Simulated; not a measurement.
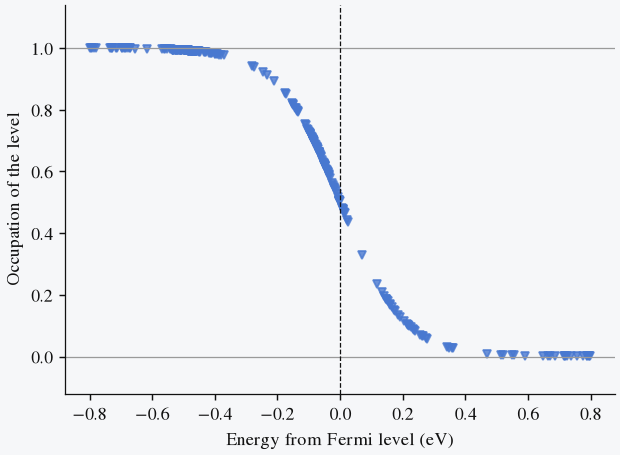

Occupations of the one-electron levels of the k mesh against their energy, from a run on TmPb$_{3}$, space group P1, 4 atoms in the cell, with the program.

**Name the smearing function and its width.**

Fermi-Dirac smearing with a width of 0.1 eV. The occupations stay between 0 and 1 and have long exponential tails; the slope at the Fermi level is 1/(4 × width).

Cost: the run behind this (4 atoms in its input) needed 50 s of wall time on one thread of Intel Xeon 6975P-C (Granite Rapids), with a peak memory of 0.53 GiB. The host was shared, and the program was a development build.
